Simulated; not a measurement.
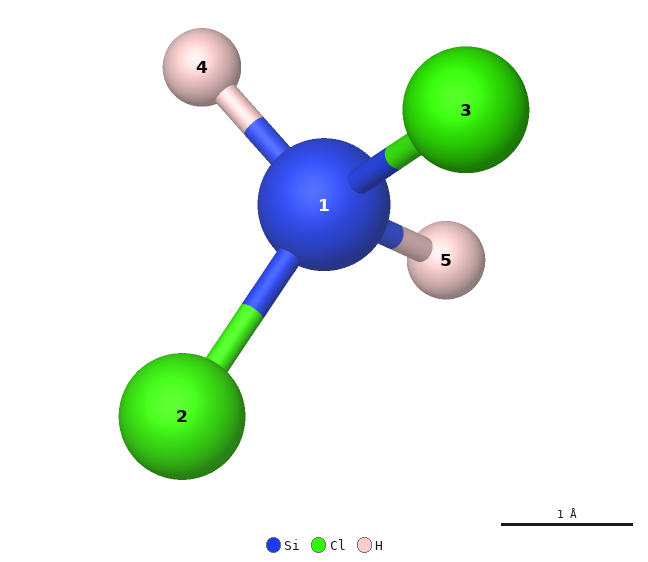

Orthographic view with a scale bar. The computed structure is the end point of a PBE0-D4/def2-TZVP optimisation.

Reconstruct the coordinates (Å) as seen: x to the right, y up, z towards the viewer, origin at the mean of the atomic positions.

```xyz
5
Cl2H2Si
Si   0.00   0.05  -0.13
Cl  -1.09  -1.57   0.46
Cl   1.09   0.78   1.44
H   -0.93   1.10  -0.58
H    0.93  -0.37  -1.19
```

The PBE0-D4/def2-TZVP relaxation behind this (5 atoms in its input) took 4.7 s on 4 threads of Arm Neoverse N1. The host was shared, so the time is rough. The program was a development build.
